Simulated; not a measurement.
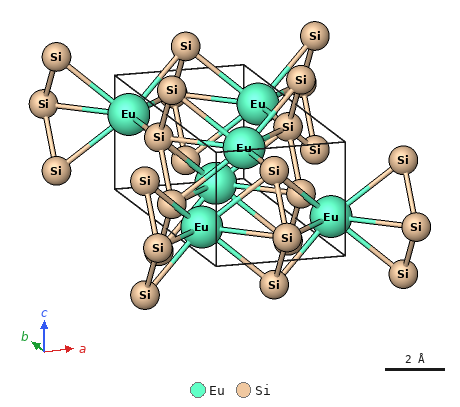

Crystalline EuSi (built on the CrB type), before the relaxation. The picture is a ball-and-stick view of the conventional cell (2 times the calculation's cell), seen slightly off an axis. Lengths and directions refer to the drawn axes.

The calculation used an electronic-structure code, DFT PBE+U, scalar-relativistic, plane waves, PAW.

Input
```yaml
crystal:
  lattice:
    - [2.3310890278, -5.607670333, 0.0]
    - [2.3310890278, 5.607670333, 0.0]
    - [0.0, 0.0, 4.0334051515]
  atoms:
    - { symbol: Eu, position: [0.8601289429, 0.1398710571, 0.25], spin: 7.62 }
    - { symbol: Eu, position: [0.1398710571, 0.8601289429, 0.75], spin: 7.62 }
    - { symbol: Si, position: [0.5638365531, 0.4361634469, 0.25] }
    - { symbol: Si, position: [0.4361634469, 0.5638365531, 0.75] }
basis:
  ecutwfc: 420
  ecutrho_ratio: 4
kpoints:
  mp_grid: { grid: [8, 8, 8] }
hamiltonian:
  xc: pbe
  hubbard: { sites: [{ species: Eu, l: f, u_eff: 6.0 }] }
scf:
  occupations: { method: gaussian, width: 0.05 }
  lower_state_search: "off"
output:
  forces: true
  stress: true
  eigenvalues: true
  populations: true
magnetization:
  spin_polarized: true
relax:
  f_tol: 0.01
  max_steps: 40
  cell: { stress_tol: 0.1, fix: [volume] }
checkpoint:
  read: start.run
  write: ck
  compress: false
  write_wavefunctions: false
  write_every: 100000
```

Command:
```bash
dft run input.yaml --threads 2 --pin off --max-ram 2662MiB --backend cpu --events-out ev --progress --plain --runs-dir out
```

### Predict the outcome.

Over 3 accepted moves (4 points after the start) the energy falls by 6.7 meV per cell of the calculation. The largest force component goes from 0.066 to 0.0016 eV/Å. The pressure goes from −0.13 to −0.18 GPa. At 1 point the geometry stayed and the basis and grid were re-selected for the new cell (energy shift of less than 0.05 meV per cell of the calculation at most each time). The largest moves relative to the cell, 0.013 Å, are those of Eu1 and Eu2. Eu2 goes along −b. Largest moves by element: Eu 0.013 Å, Si 0.005 Å. The drawn cell changes at constant volume: a 4.662 → 4.691 Å (+0.6 %), b 11.215 → 11.285 Å (+0.6 %), c 4.033 → 3.984 Å (−1.2 %). Near-neighbour distances that change, for instance: Eu1–Si3 3.264 → 3.297 Å, Si3–Si4 2.473 → 2.465 Å. The space group stays Cmcm (No. 63). Cost: 2.5 min on 2 threads of Arm Neoverse V1, with other jobs on the host, peak memory 1.1 GiB.

Final geometry:

```
CELL_PARAMETERS angstrom
2.34526 -5.64262 0.00000
2.34526 5.64262 0.00000
0.00000 0.00000 3.98420
ATOMIC_POSITIONS crystal
Eu 0.85896 0.14104 0.25000
Eu 0.14104 0.85896 0.75000
Si 0.56429 0.43571 0.25000
Si 0.43571 0.56429 0.75000
```

The end point in the same view:

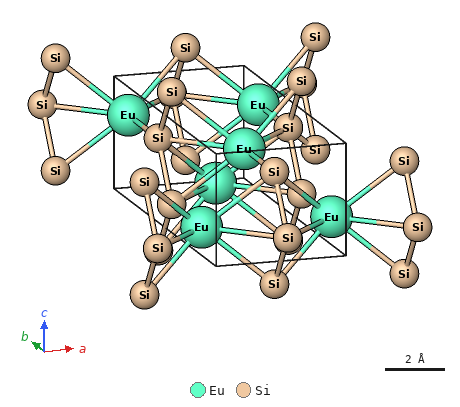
